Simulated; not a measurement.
A series of calculations on C3H8FNS

### Relaxation

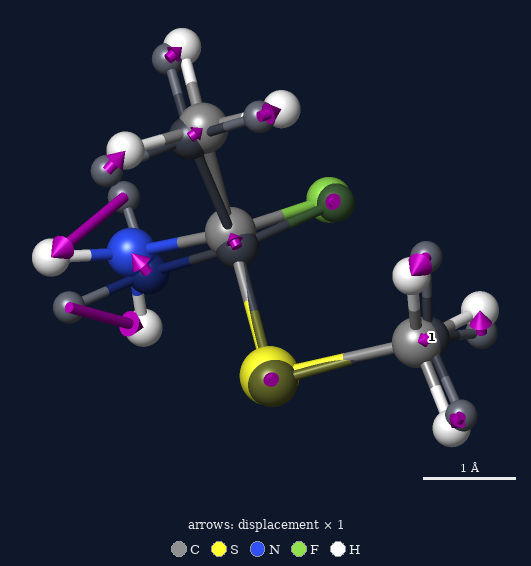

This is a relaxation of C3H8FNS. The starting structure is drawn faded, the final one solid; purple arrows show the displacements, at their true length. The two geometries are superimposed by the best rigid fit.

A ball-and-stick model, seen from a free direction.

The run was meant to prepare an end point of a later path (torsion) calculation, from a guessed geometry; whether the relaxed structure still is that end point isn't judged here.

Theory: RHF/def2-SVP. (no spin polarisation; force threshold 0.015 eV/Å; at most 40 steps)

Question: Atoms of which element are displaced furthest, and by how much?

Answer: Hydrogen: up to 1.45 Å, against 0.29 Å for nitrogen.

Question: Describe the change and its energy.

Answer: The largest move after the best rigid fit is that of an H atom, 1.45 Å. Largest moves by element: H 1.45 Å, N 0.29 Å, C 0.19 Å, F 0.17 Å, S 0.15 Å. Some distances before and after: C–C 1.587 → 1.514 Å, C–S 1.782 → 1.842 Å, C–H 1.148 → 1.089 Å, C–H 1.043 → 1.090 Å. Bond angles that change, for instance: C–C–H 113.9° → 108.6°, S–C–F 112.2° → 107.2°, C–S–C 97.9° → 102.8°. Among other motions, groups turn about C–N by about 105°. Over 23 accepted moves (25 points after the start) the energy falls by 0.619 eV. The largest force component goes from 4.3 to 0.0047 eV/Å. The line search rejected the trial steps at points 10, 19 of the run, counted from 0.

Limits of the set-up: Hartree-Fock leaves out electron correlation.

### Relaxation

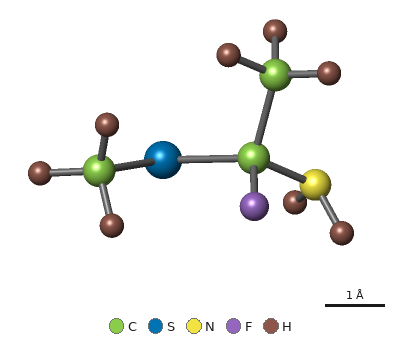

Starting structure of C₃H₈FNS. Style: ball-and-stick. Shown at a tilt.

The run was meant to prepare an end point of a later path (torsion) calculation, from a guessed geometry; whether the relaxed structure still is that end point isn't judged here.

Computed with an electronic-structure code, RHF/def2-SVP.

The input:
```yaml
crystal:
  periodic: [false, false, false]
  atoms:
    - { symbol: C, position_ang: [-1.291, -1.6381, -0.8387] }
    - { symbol: S, position_ang: [-1.539, 0.0212, -0.0691] }
    - { symbol: C, position_ang: [0.1486, 0.5874, -0.1572] }
    - { symbol: C, position_ang: [1.058, 0.0662, 1.0346] }
    - { symbol: "N", position_ang: [0.2001, 2.0224, -0.1993] }
    - { symbol: F, position_ang: [0.7694, 0.1717, -1.2874] }
    - { symbol: H, position_ang: [-2.2798, -2.101, -0.8553] }
    - { symbol: H, position_ang: [-0.5927, -2.1954, -0.3014] }
    - { symbol: H, position_ang: [-0.9989, -1.4656, -1.8424] }
    - { symbol: H, position_ang: [1.0317, -1.0376, 1.0527] }
    - { symbol: H, position_ang: [0.5651, 0.3821, 2.0223] }
    - { symbol: H, position_ang: [2.0426, 0.4078, 0.996] }
    - { symbol: H, position_ang: [0.69042, 2.31566, -1.08031] }
    - { symbol: H, position_ang: [-0.71305, 2.41379, -0.23155] }
basis:
  gaussian: { orbitals: def2-SVP }
hamiltonian:
  xc: hf
relax:
  f_tol: 0.015
  max_steps: 40
output:
  orbitals: {}
```

Command:
```bash
dft run input.yaml --threads 2 --pin off --max-ram 3072MiB --backend cpu --events-out ev --progress --plain --runs-dir out
```

Q: Where does the relaxation end?

A: H13 moves most after the best rigid fit: 1.03 Å. Largest moves by element: H 1.03 Å, N 0.20 Å, F 0.13 Å, C 0.12 Å, S 0.07 Å. Among the contacts that change: C3–C4 1.587 → 1.515 Å, C4–H11 1.148 → 1.087 Å, S2–C3 1.782 → 1.829 Å, C1–H8 1.043 → 1.089 Å. Bond angles that change, for instance: N5–C3–F6 105.4° → 111.2°, H10–C4–H11 104.5° → 109.3°, C3–C4–H12 113.9° → 109.4°. Among other motions, groups turn about C3–N5 by about 60°. After 12 geometry steps the energy has fallen by 16.8 kcal/mol. Largest force component: 4.3 eV/Å at the start, 0.013 eV/Å at the end. Cost: 29 s on 2 threads of Arm Neoverse V2, on a shared host, peak memory 0.3 GiB.

The structure at the end:

```xyz
14

C    -1.3531   -1.6930   -0.7807
S    -1.5747   -0.0247   -0.1145
C     0.1318    0.6293   -0.1751
C     1.0288    0.0959    0.9228
N     0.0172    2.0318   -0.1087
F     0.6937    0.2313   -1.3711
H    -2.3475   -2.1358   -0.8153
H    -0.7225   -2.3070   -0.1396
H    -0.9402   -1.6564   -1.7851
H     1.1095   -0.9874    0.8604
H     0.6310    0.3714    1.8962
H     2.0309    0.5150    0.8079
H     0.9144    2.4814   -0.0872
H    -0.5279    2.3986   -0.8670
```

After the run, drawn alike:

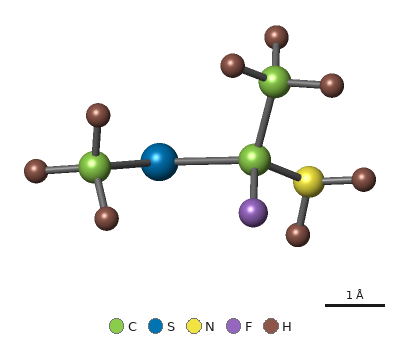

Limits of the set-up: Hartree-Fock leaves out electron correlation.

### Path

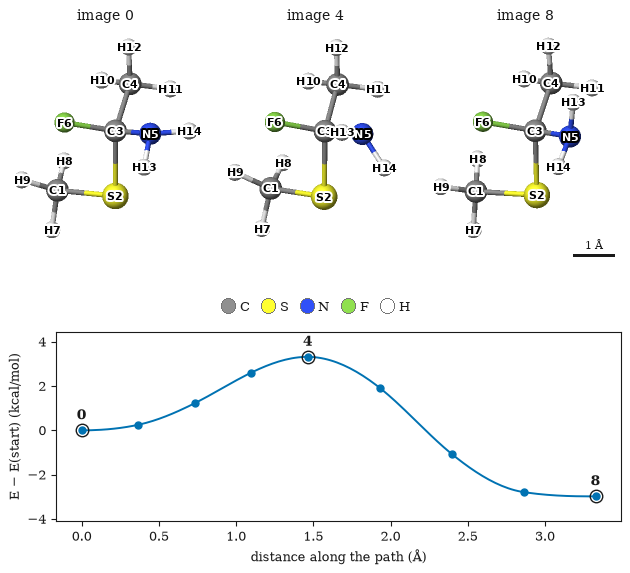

A search for the minimum-energy path of C3H8FNS by the nudged elastic band. Images are numbered from 0 (start) to 8 (end). The picture is a ball-and-stick view, seen from a free direction.

Method: RHF/def2-SVP.

The input:
```yaml
crystal:
  periodic: [false, false, false]
  atoms:
    - { symbol: C, position_ang: [-1.367995, -1.588329, -0.682275] }
    - { symbol: S, position_ang: [-1.444913, 0.109122, -0.055939] }
    - { symbol: C, position_ang: [0.314221, 0.649204, -0.128338] }
    - { symbol: C, position_ang: [1.197594, -0.046366, 0.886188] }
    - { symbol: "N", position_ang: [0.386639, 2.057994, 0.018811] }
    - { symbol: F, position_ang: [0.781118, 0.337028, -1.368139] }
    - { symbol: H, position_ang: [-2.398633, -1.919903, -0.796344] }
    - { symbol: H, position_ang: [-0.862434, -2.257178, 0.011697] }
    - { symbol: H, position_ang: [-0.876735, -1.611291, -1.65144] }
    - { symbol: H, position_ang: [1.190412, -1.12253, 0.726242] }
    - { symbol: H, position_ang: [0.853613, 0.156536, 1.899268] }
    - { symbol: H, position_ang: [2.217863, 0.318183, 0.766906] }
    - { symbol: H, position_ang: [-0.274265, 2.534916, -0.567031] }
    - { symbol: H, position_ang: [0.270515, 2.353414, 0.969092] }
basis:
  gaussian: { orbitals: def2-SVP }
hamiltonian:
  xc: hf
neb:
  order_check: false
  images: 7
  f_tol: 0.05
  max_iterations: 60
  initial_path: idpp
  final_atoms:
    - { symbol: C, position_ang: [-1.38175042, -1.59669433, -0.70046039] }
    - { symbol: S, position_ang: [-1.49950531, -0.02296183, 0.18593899] }
    - { symbol: C, position_ang: [0.19842094, 0.63189619, 0.00763482] }
    - { symbol: C, position_ang: [1.20772864, -0.03365587, 0.9202116] }
    - { symbol: "N", position_ang: [0.1135941, 2.01561651, 0.25790207] }
    - { symbol: F, position_ang: [0.61242559, 0.3836818, -1.28523568] }
    - { symbol: H, position_ang: [-2.38018973, -2.03096541, -0.67297232] }
    - { symbol: H, position_ang: [-0.69090323, -2.28558746, -0.21697973] }
    - { symbol: H, position_ang: [-1.08694862, -1.43700878, -1.73400326] }
    - { symbol: H, position_ang: [1.26421362, -1.10104606, 0.71689557] }
    - { symbol: H, position_ang: [0.92914023, 0.12017009, 1.95964454] }
    - { symbol: H, position_ang: [2.19623636, 0.39548715, 0.74164692] }
    - { symbol: H, position_ang: [1.01412744, 2.45826928, 0.22971902] }
    - { symbol: H, position_ang: [-0.50958961, 2.47359872, -0.38124415] }
```

Run as
```bash
dft run input.yaml --threads 2 --pin off --max-ram 3072MiB --backend cpu --events-out ev --progress --plain --runs-dir out
```

> Describe the mechanism and the energy profile.

The motion is a rotation about the C3–N5 bond by about 135°. No bond forms or breaks between the ends. Bond angles that change up to the highest image, for instance: C3–N5–H13 112.2° → 109.2°. The highest point, image 4, lies 3.3 kcal/mol above the start and 6.3 kcal/mol above the end; the end is at −3.0 kcal/mol relative to the start. The band converged in 7 iterations, with a climbing image at the top.

Limits of the set-up: Hartree-Fock leaves out electron correlation.
